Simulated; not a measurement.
**Single-point calculation of La**

System: La (P6₃/mmc, 4 atoms in the cell).
Method: DFT, PBE, plane waves, PAW, no spin polarisation.

The structure was built on a prototype by a generator; it need not be a known phase. Figures and captions count atoms from 1; the log counts them from 0 in places.

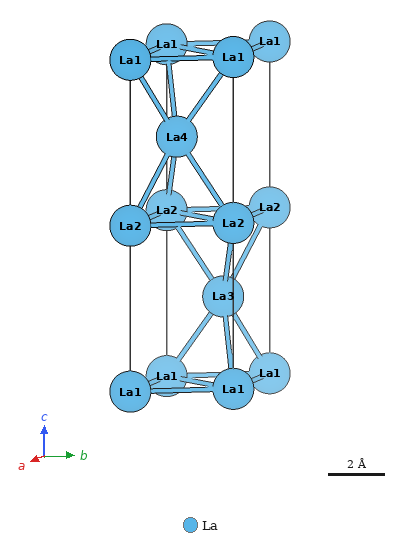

The structure (ball-and-stick view of the cell of the calculation, seen slightly off an axis; atoms are numbered from 1 in the order of the input). An atom can appear more than once, as a periodic image. Near neighbours in the periodic cell (some may lie outside the picture): La has 12 La at 3.73 to 3.77 Å.

Summary:

| quantity | value |
| --- | --- |
| outcome | converged |
| space group (tolerance 0.01 Å) | P6₃/mmc (194) |
| electrons treated | 44 |
| free energy | −25000.3814 eV |
| Fermi energy | 10.989 eV |
| pressure | −0.05 GPa |
| largest force (length of the vector) | under 0.001 eV/Å |
| hardware | 4 threads of Arm Neoverse V1, 24 GiB of memory available, shared host |
| wall time | 5.4 s (CPU time 21 s) |
| peak memory | 0.5 GiB |

Remarks:

Settings chosen away from the usual ones: scf.eigensolver.kind = "davidson", basis.precision = "f64".

Input:
```yaml
crystal:
  lattice:
    - [3.769999791607, 0.0, 0.0]
    - [-1.884999895804, 3.264915591794, 0.0]
    - [0.0, 0.0, 12.1299993295]
  atoms:
    - { symbol: La, position: [0.0, 0.0, 0.0] }
    - { symbol: La, position: [0.0, 0.0, 0.5] }
    - { symbol: La, position: [0.3333333333333, 0.6666666666667, 0.25] }
    - { symbol: La, position: [0.6666666666667, 0.3333333333333, 0.75] }
basis:
  ecutwfc: 420
  ecutrho_ratio: 4
  precision: f64
kpoints:
  mp_grid: { grid: [10, 10, 4] }
hamiltonian:
  xc: pbe
scf:
  occupations: { method: gaussian, width: 0.05 }
  eigensolver: { kind: davidson }
output:
  forces: true
  stress: true
```

Launched with:
```bash
dft run input.yaml --threads 4 --pin off --max-ram 9216MiB --backend cpu --events-out ev --progress --plain --runs-dir out
```

The program's output:
```
Engine: dft, aarch64-unknown-linux-gnu
Pseudopotentials: kind: paw
Pseudopotential: La, paw, valence charge 11, recommended cutoff 420 eV (normal), La.paw
Functional definition: PBE
  parameter kappa = 0.804
  parameter beta = 0.06672455060314922
  exchange = pbe_x(kappa = kappa, mu = beta*pi^2/3)
  correlation = pbe_c(beta = beta)
Crystal: 4 atoms, lattice volume = 149.305 Å³
Basis set: ecut = 420 eV, 2909 PW (Γ), exchange–correlation on 54×54×180 points (8 copies of the dense FFT grid, shifted against one another)
Bands: 27, of which v1, the nominal top of the filled ones, is band 22 counted from 1 (21 counted from 0)
Symmetry: 24 space group operations
Space group: P63/mmc (ITA 194), of the structure as read, at distance tolerance 5.3e-5 Å
k-points: 42 of 400
Non-local potential: La, projectors of the file, l = 0: 3, l = 1: 2, l = 2: 2, l = 3: 3
PAW form: soft (Blöchl's): semilocal exchange-correlation on the pseudo side does not see the compensation charge
PAW one-centre angular grid: La, 590 points (default); XC on 64 Gauss nodes
Initial density: superposition of atomic densities (neutral atoms: chi_scale 0, normalization atom), corrected by the library's trained network
Initial wavefunctions: pseudopotential atomic-orbital guess
Functional: x = pbe(κ = 0.804, μ = 0.2195149727645171), c = pbe(β = 0.06672455060314922)
SCF iter   1: F=—  HF=-25000.368858 eV  |F-HF|=—  |Δ(HF+E_count)|=         —  Δρ=3.21e-3  dr2=1.64e-2  ethr=1.77e-3  ⟨swp⟩=7.8  Hψ=6801  notcnv=0
preconditioner: auto → Kerker (q_TF=auto, 2.226 Å⁻¹)  [metal: Δε(μ)=0.021 eV  Ē_g=11.933 eV  σ=0.050 eV  W_gap=0.24  n_scr=38 (ndim 8)  ℏωp=18.2 eV  f_vac=0.000  D(μ)=7.56/eV (n_scr^D=64)]
SCF iter   2: F=—  HF=-25000.379997 eV  |F-HF|=—  |Δ(HF+E_count)|=   1.11e-2  Δρ=2.01e-3  dr2=6.82e-3  ethr=3.72e-5  ⟨swp⟩=8.8  Hψ=4215  notcnv=1  defer=57
iter 3 solved again at ethr=4.61e-7 eV; its pass at ethr=1.55e-5 eV (dr2=2.03e-4 eV) is discarded
SCF iter   3: F=—  HF=-25000.381451 eV  |F-HF|=—  |Δ(HF+E_count)|=   1.45e-3  Δρ=3.89e-4  dr2=3.83e-4  ethr=4.61e-7  ⟨swp⟩=7.3  Hψ=7543  notcnv=0  defer=7
eigensolver tolerance schedule calibrated: the retry pair's looser diagonalisation under-reported the residual by θ = 0.47 (0.31/decade); ethr = c·dr2/N_el runs at the constant in force after the calibration composes with the one it found (an armed cap, an earlier calibration), c = 1.1e-2
SCF iter   4: F=—  HF=-25000.381408 eV  |F-HF|=—  |Δ(HF+E_count)|=   4.33e-5  Δρ=1.38e-4  dr2=6.20e-5  ethr=9.19e-8  ⟨swp⟩=7.3  Hψ=4031  notcnv=0  defer=5
SCF iter   5: F=—  HF=-25000.381446 eV  |F-HF|=—  |Δ(HF+E_count)|=   3.81e-5  Δρ=6.57e-5  dr2=8.66e-6  ethr=1.49e-8  ⟨swp⟩=6.3  Hψ=3342  notcnv=0  defer=4
SCF iter   6: F=—  HF=-25000.381444 eV  |F-HF|=—  |Δ(HF+E_count)|=   1.54e-6  Δρ=2.13e-5  dr2=1.67e-6  ethr=2.08e-9  ⟨swp⟩=6.1  Hψ=3761  notcnv=0  defer=4
SCF iter   7: F=-25000.381444 eV  HF=-25000.381444 eV  |F-HF|=2.79e-8  |Δ(HF+E_count)|=   2.60e-7  Δρ=3.58e-6  dr2=4.41e-8  ethr=4.01e-10  ⟨swp⟩=6.5  Hψ=3852  notcnv=0  defer=4
SCF 1 converged in 7 iterations: F = -25000.381444 eV  dr2 = 4.41e-8
  Residual-converged pass: ⟨swp⟩=4.7  Hψ=3234  notcnv=0  max |occ|·‖R‖ = 6.6e-6 eV (tolerance 6.7e-6 eV)  dr2=4.32e-8  dr2_onsite=1.94e-9  max |Δocc| = 1.3e-8
  greatest PAW one-centre occupation: 0.974 electrons in one spin orbital (limit 2), on the La atom at site 3 (counted from 0), in its partial waves of l = 0
```

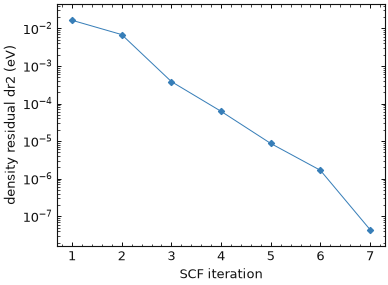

Convergence of the self-consistent field: density residual dr2 against the SCF iteration. The residual falls at every step.

```
SCF converged after 7 iterations
Free energy (F): -25000.381444 eV
Harris-Foulkes:  -25000.381444 eV  (|F-HF|=2.79e-8)
Internal energy: -25000.371803 eV  (E = F + TS)
E sigma→0 (E₀):  -25000.376623 eV
Entropy (-TS):   -0.009641 eV (-2.410 meV/atom)
Fermi energy:    10.989136 eV
--- Per-component energies (eV) ---
  E_band       = -184.498232
  E_kinetic    = 771.229021
  E_local      = -1343.471187  (includes V_loc(G=0)·N_el)
  E_nonlocal   = 378.247567
  E_hartree    = 424.986533
  E_xc         = -556.821792
  E_vxc        = -589.615163  (∫ρ·V_xc dr)
  E_paw        = -21663.070344  (= ΣΔE_a)
  E_vpaw       = -250.863480  (= ΣTr[D̂ρ^β])
  E_aug_tail   = -0.000001  (compensation charges beyond the density's cutoff)
  E_ewald      = -3011.471600
  E_smearing   = -0.009641  (= −TS)
  E_closure    = 0.000000  (closes the sum)
  Σ components = -25000.381444   (vs F -25000.381444, Δ=0.00e0)
--- Forces (eV/Å), atoms counted from 1 ---
  atom   1  La    -0.00000000    -0.00000000     0.00000000
  atom   2  La    -0.00000000     0.00000000     0.00000000
  atom   3  La     0.00000000     0.00000000     0.00000000
  atom   4  La    -0.00000000    -0.00000000     0.00000000
  max |Σ_I F_I| component: 4.63e-18 eV/Å
--- Stress (GPa, compression-positive) ---
        0.061411      -0.000000       0.000000
       -0.000000       0.061411       0.000000
        0.000000       0.000000      -0.269101
  P = ⅓ Tr σ = -0.0488 GPa (-0.488 kbar)
```
